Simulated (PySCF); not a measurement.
# C₄H₁₁NOSi: runs on many settings

Aim: see how C₄H₁₁NOSi (`C=N[Si@H](C)OCC`) answers to the choice of functional, basis, grid and SCF options, and what happens with inputs that are wrong on purpose.

The runs use PySCF 2.14.0, with density-fitted response routines of our own; the level of theory stands in each step. All values are computed, except where a source is named. Atoms count from 0, in the outputs and in this text.

## (1) The molecule as given

18 atoms, charge 0, multiplicity 1; geometry from: GFN2-xTB.

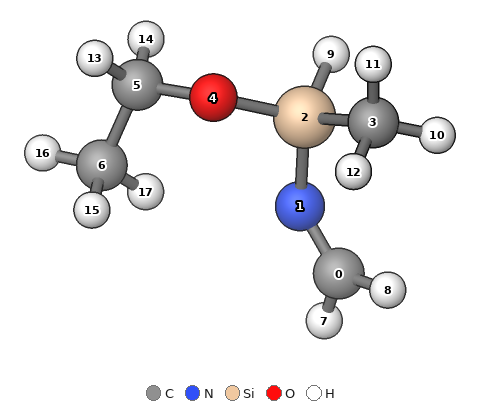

As it starts; carbon grey, nitrogen blue, silicon light orange, oxygen red, hydrogen white, atoms numbered; sticks join atoms by distance.

## (2) Ultraviolet spectrum: PW91/3-21G

The job: settings as JSON, then the geometry in Å.

```
{"job": {"kind": "uv", "xc": "PW91", "basis": "3-21G", "nstates": 25, "ntriplets": 5, "tda": false, "grid": 4}, "charge": 0, "multiplicity": 1}
C     -1.391167     2.184591    -0.000646
N     -0.698937     1.268939    -0.486944
Si    -0.825192    -0.466685    -0.452897
C     -2.160934    -1.203866     0.668185
O      0.539335    -1.106726     0.141720
C      1.858194    -0.952473    -0.300583
C      2.418123     0.423785     0.027541
H     -1.099410     3.219885    -0.167425
H     -2.296967     2.037892     0.596966
H     -1.018244    -0.768839    -1.875403
H     -3.138499    -0.844370     0.363029
H     -2.179396    -2.286948     0.623602
H     -2.010370    -0.918876     1.705294
H      2.444853    -1.730864     0.200729
H      1.903684    -1.123007    -1.382533
H      2.395843     0.586022     1.102313
H      3.443345     0.503363    -0.324094
H      1.806979     1.184496    -0.450512
```

With the program's defaults for keys left out, this is: TDDFT PW91/3-21G, vertical, gas phase, core orbitals frozen in the response.

Started as:

```sh
OMP_NUM_THREADS=1 python probes_run.py task.json out
```

The driver reads the jobs from task.json and runs them one after another.

Output:

```text
coarse grid: 14936 points
cycle   1  E = -575.0495538699  dE =  3.615e-01  |g| = 8.975e-01  |ddm| = 3.887e+00
cycle   2  E = -574.4135648304  dE =  6.360e-01  |g| = 1.912e+00  |ddm| = 3.382e+00
cycle   3  E = -575.1992796568  dE = -7.857e-01  |g| = 3.143e-01  |ddm| = 2.689e+00
cycle   4  E = -575.2233227204  dE = -2.404e-02  |g| = 7.539e-02  |ddm| = 4.115e-01
cycle   5  E = -575.2242945672  dE = -9.718e-04  |g| = 4.402e-02  |ddm| = 1.094e-01
cycle   6  E = -575.2247102984  dE = -4.157e-04  |g| = 1.408e-02  |ddm| = 5.497e-02
cycle   7  E = -575.2247579551  dE = -4.766e-05  |g| = 3.826e-03  |ddm| = 1.574e-02
cycle   8  E = -575.2247613862  dE = -3.431e-06  |g| = 7.404e-04  |ddm| = 4.636e-03
final grid: 372280 points
cycle   9  E = -575.2746924340  dE = -3.122e-05  |g| = 9.150e-03  |ddm| = 2.624e-02
cycle  10  E = -575.2746562642  dE =  3.617e-05  |g| = 1.605e-02  |ddm| = 2.498e-02
cycle  11  E = -575.2747086436  dE = -5.238e-05  |g| = 3.413e-03  |ddm| = 1.808e-02
cycle  12  E = -575.2747111966  dE = -2.553e-06  |g| = 7.049e-04  |ddm| = 3.329e-03
cycle  13  E = -575.2747112981  dE = -1.015e-07  |g| = 2.490e-04  |ddm| = 9.037e-04
cycle  14  E = -575.2747113127  dE = -1.463e-08  |g| = 2.673e-05  |ddm| = 2.997e-04
cycle  15  E = -575.2747113130  dE = -2.199e-10  |g| = 6.678e-06  |ddm| = 4.674e-05
converged SCF energy = -575.2747113130

Static polarisability (au): isotropic 69.872, principal 53.412 71.728 84.475

Singlet excitations
state   eV       nm        f      main configurations
  1   3.8680    320.5   0.00151   H->L 0.99
  2   4.6187    268.4   0.00174   H-1->L 0.99
  3   4.9865    248.6   0.02697   H-2->L 0.98
  4   6.4907    191.0   0.00540   H-3->L 0.85, H-4->L 0.10
  5   6.6959    185.2   0.08107   H->L+1 0.94
  6   7.2691    170.6   0.00700   H-5->L 0.82, H-4->L 0.10
  7   7.3424    168.9   0.01403   H->L+2 0.79, H-6->L 0.09
  8   7.3730    168.2   0.02186   H-6->L 0.46, H-4->L 0.21, H-5->L 0.14
  9   7.4944    165.4   0.03238   H-1->L+1 0.85
 10   7.6171    162.8   0.00717   H->L+3 0.97
 11   7.7139    160.7   0.00480   H-2->L+1 0.95
 12   7.8725    157.5   0.01041   H-7->L 0.93
 13   8.2051    151.1   0.00104   H-8->L 0.93
 14   8.2486    150.3   0.02633   H->L+4 0.86
 15   8.4270    147.1   0.00937   H-1->L+2 0.47, H-9->L 0.44
 16   8.5161    145.6   0.01036   H-1->L+2 0.44, H-9->L 0.43
 17   8.6014    144.1   0.01563   H-1->L+3 0.59, H->L+5 0.19
 18   8.6118    144.0   0.01854   H->L+5 0.37, H-1->L+3 0.18, H-10->L 0.12
 19   8.6983    142.5   0.19477   H->L+5 0.32, H-2->L+2 0.23, H-10->L 0.14
 20   8.7475    141.7   0.06070   H-2->L+2 0.58, H-10->L 0.15
 21   8.9244    138.9   0.01572   H->L+6 0.86, H-2->L+3 0.09
 22   8.9876    138.0   0.05900   H-2->L+3 0.61, H->L+6 0.10, H-1->L+3 0.09
 23   9.2130    134.6   0.00854   H->L+7 0.92
 24   9.2476    134.1   0.01302   H-3->L+1 0.53, H-10->L 0.21
 25   9.2988    133.3   0.02642   H-1->L+4 0.79, H-3->L+1 0.09

Triplet excitations (Tamm-Dancoff, eV): 3.2203 4.5104 4.7283 5.6235 6.1652
```

It took 28 s on 1 thread of Arm Neoverse V1, shared host.

The orbitals next to the gap, with their largest atomic shares:

| orbital | eV | atoms |
| --- | --- | --- |
| HOMO−3 | -7.81 | C3 22 %, Si2 19 %, H9 15 % |
| HOMO−2 | -6.31 | O4 60 %, H13 9 %, C5 7 % |
| HOMO−1 | -6.02 | O4 64 %, H9 9 %, H14 8 % |
| HOMO | -5.04 | N1 67 %, H8 9 %, H7 7 % |
| LUMO | -1.46 | C0 54 %, N1 37 %, Si2 5 % |
| LUMO+1 | 1.33 | Si2 49 %, C3 11 %, N1 7 % |
| LUMO+2 | 2.25 | Si2 32 %, C3 22 %, O4 8 % |

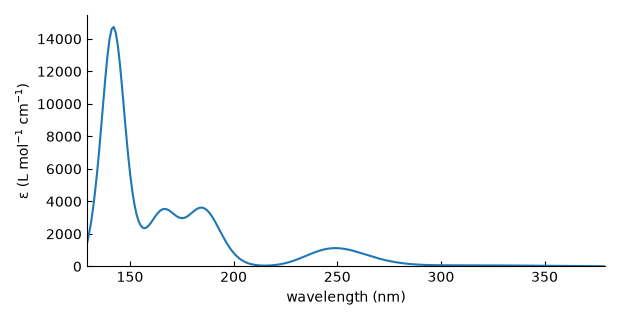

Absorption spectrum: each of the 25 states is a Gaussian band of 0.4 eV half-width at 1/e. Beyond the last state computed it falls off for lack of states.

Further results of this job:

```csv
property,computed
dipole moment (D),1.07
polarisability (Å³),10.35
HOMO–LUMO gap (eV),3.58
−ε(HOMO) (eV),5.04
```

## (3) Ultraviolet spectrum: HF/6-311G**

Settings changed since step 2:

```diff
@@ -1,2 +1,2 @@
-{"job": {"kind": "uv", "xc": "PW91", "basis": "3-21G", "nstates": 25, "ntriplets": 5, "tda": false, "grid": 4}, "charge": 0, "multiplicity": 1}
+{"job": {"kind": "uv", "xc": "HF", "basis": "6-311G**", "nstates": 6, "ntriplets": 2, "tda": false, "scf": {"conv": 1e-07}}, "charge": 0, "multiplicity": 1}
 C     -1.391167     2.184591    -0.000646
```

With the program's defaults for keys left out, this is: TDDFT HF/6-311G**, vertical, gas phase, core orbitals frozen in the response.

Output:

```text
final grid: 138056 points
cycle   1  E = -576.1202298068  dE =  1.147e+00  |g| = 6.847e-01  |ddm| = 3.084e+00
cycle   2  E = -576.2142035316  dE = -9.397e-02  |g| = 3.977e-01  |ddm| = 6.708e-01
cycle   3  E = -576.2432028930  dE = -2.900e-02  |g| = 7.917e-02  |ddm| = 2.915e-01
cycle   4  E = -576.2452775710  dE = -2.075e-03  |g| = 1.847e-02  |ddm| = 9.558e-02
cycle   5  E = -576.2454036146  dE = -1.260e-04  |g| = 5.861e-03  |ddm| = 2.711e-02
cycle   6  E = -576.2454278743  dE = -2.426e-05  |g| = 3.534e-03  |ddm| = 9.841e-03
cycle   7  E = -576.2454342088  dE = -6.334e-06  |g| = 1.186e-03  |ddm| = 5.729e-03
cycle   8  E = -576.2454353357  dE = -1.127e-06  |g| = 4.313e-04  |ddm| = 2.402e-03
cycle   9  E = -576.2454354360  dE = -1.003e-07  |g| = 8.433e-05  |ddm| = 7.850e-04
cycle  10  E = -576.2454354411  dE = -5.089e-09  |g| = 2.071e-05  |ddm| = 1.983e-04
converged SCF energy = -576.2454354411

Static polarisability (au): isotropic 72.113, principal 59.468 73.013 83.857

Singlet excitations
state   eV       nm        f      main configurations
  1   4.5007    275.5   0.00076   H->L 0.83
  2   8.3759    148.0   0.51081   H-1->L 0.32, H-4->L 0.19, H-2->L 0.17
  3   8.6477    143.4   0.00783   H->L+1 0.73, H->L+3 0.10
  4   9.4594    131.1   0.00956   H-2->L 0.26, H-1->L 0.20, H-9->L 0.09
  5   9.6156    128.9   0.07100   H->L+2 0.28, H->L+3 0.21, H->L+4 0.10
  6   9.9165    125.0   0.00105   H->L+3 0.22, H->L+4 0.13, H->L+1 0.08

Triplet excitations (Tamm-Dancoff, eV): 3.8211 4.3675
```

It took 14 s on 1 thread of Arm Neoverse V1, shared host; peak memory 0.82 GiB.

In short: HOMO -10.26 eV, LUMO 3.54 eV; lowest singlet 4.50 eV.

## (4) Shielding tensors: mPW1PW91/cc-pCVDZ

The job: settings as JSON, then the geometry in Å.

```
{"job": {"kind": "nmr", "xc": "mPW1PW91", "basis": "cc-pCVDZ", "pop": true, "scf": {"max_cycle": 64}}, "charge": 0, "multiplicity": 1}
C     -1.808517     2.839968    -0.000840
N     -0.908618     1.649621    -0.633027
Si    -1.072750    -0.606690    -0.588766
C     -2.809214    -1.565026     0.868640
O      0.701136    -1.438744     0.184236
C      2.415652    -1.238215    -0.390758
C      3.143560     0.550920     0.035803
H     -1.429233     4.185850    -0.217652
H     -2.986057     2.649260     0.776056
H     -1.323717    -0.999491    -2.438024
H     -4.080049    -1.097681     0.471938
H     -2.833215    -2.973032     0.810683
H     -2.613481    -1.194539     2.216882
H      3.178309    -2.250123     0.260948
H      2.474789    -1.459909    -1.797293
H      3.114596     0.761829     1.433007
H      4.476348     0.654372    -0.421322
H      2.349073     1.539845    -0.585666
```

Method: mPW1PW91/cc-pCVDZ.

Output:

```text
KeyError: 'Element h (Z=1) not found in basis cc-pCVDZ version 0'
```

Wall time 0.03 s (1 thread of Arm Neoverse V1, shared host).

**What went wrong.** The basis cc-pCVDZ has no functions for an element of the molecule, so the input was refused before any integral. Besides, the coordinates were scaled in this input. Cure: choose a basis that covers all elements, and undo the other change.

(Part 1 of 2 ends here.)
